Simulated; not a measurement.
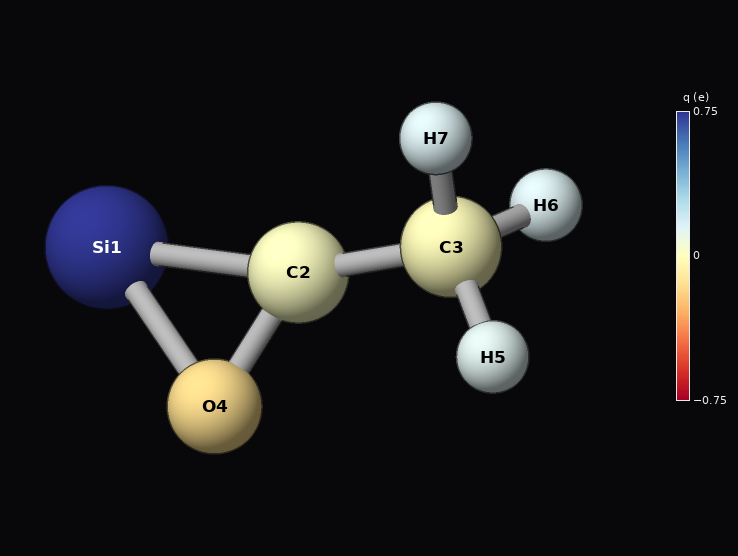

Atoms are coloured by their Mulliken charges. State: charge +1, singlet. The geometry was computed by an optimisation with PBE-D4/def2-SVP. No frequency run is at hand to confirm it as a minimum. Method: RKS PBE-D4/def2-SVP.

List the Mulliken charges.

```json
{"atom": "Si1", "value (e)": "0.74"}
{"atom": "C2", "value (e)": "0.01"}
{"atom": "C3", "value (e)": "−0.02"}
{"atom": "O4", "value (e)": "−0.15"}
{"atom": "H5", "value (e)": "0.13"}
{"atom": "H6", "value (e)": "0.14"}
{"atom": "H7", "value (e)": "0.14"}
```

Mulliken values depend strongly on the basis set and can even reverse the polarity of a bond.

Time and hardware: the run behind this (7 atoms in its input) took 12 s (wall time) on 2 threads of Arm Neoverse V1. The host was shared, and the program was a development build.
